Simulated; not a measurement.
# Layer-resolved density of states of C/Ta(110)

The density of states of C/Ta(110), projected onto the atoms of each layer (PBE, 6 × 6 k-points in the plane). Symbols along the top name the layers, the dashed line is the Fermi level. The brightest or darkest 1 % of values share one colour.

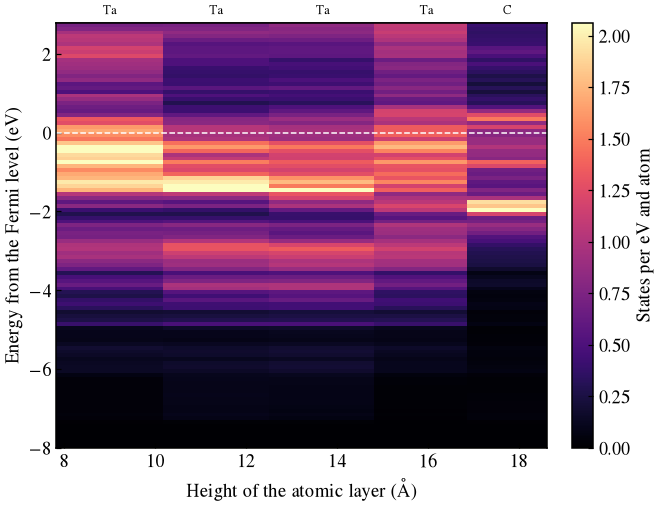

The filled C states in this window gather around −2.0 eV: 49 % of them lie within 0.75 eV of it. Within 1 eV of the Fermi level the Ta layer at 9.0 Å has the most states, 1.45 per eV and atom, and the C layer at 17.7 Å (one atom a cell, where full layers have four) the fewest, 0.87. There is one C atom to 31.0 Å² of surface. C sits on the upper face alone, on top of metal atoms; whether it would rather sit elsewhere isn't told here. The lower face is bare. Only some of the empty bands were computed, so the map stops below the last of them and may lack states near its top. Spin–orbit coupling is left out.

The run (relaxation of atoms and DOS, PBE, Ta16C, 17 atoms, k-mesh 6×6×1, cutoff 420 eV) took 12 min on 4 threads of Arm Neoverse N1, shared host.
